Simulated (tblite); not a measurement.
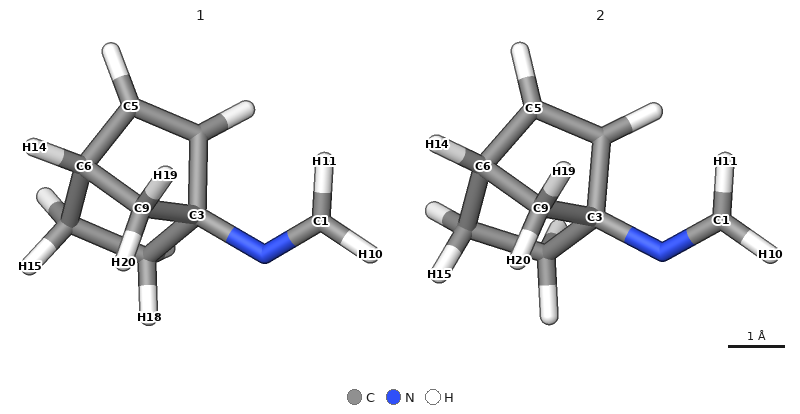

Two geometries of C$_{8}$H$_{11}$N, drawn at one scale. One is the start of a relaxation, the other its converged end. A stick model, seen at a tilt.

All numbers below come from tblite 0.8.0, GFN2-xTB geometry optimisation, gas phase. 

Which one is relaxed?

Structure 1 is the relaxed one. The largest moves after the best rigid fit, 0.37 Å, are those of H atoms. Largest moves by element: H 0.37 Å, C 0.12 Å, N 0.05 Å. Among the contacts that change: C–C 1.489 → 1.554 Å, C–N 1.291 → 1.252 Å, C–N 1.387 → 1.424 Å, C–H 1.121 → 1.089 Å. Bond angles that change, for instance: C–C–H 104.6° → 112.8°, C–C–H 116.1° → 109.0°, C–C–C 112.5° → 105.7°. After 52 geometry steps the energy has fallen by 13.7 kcal/mol.
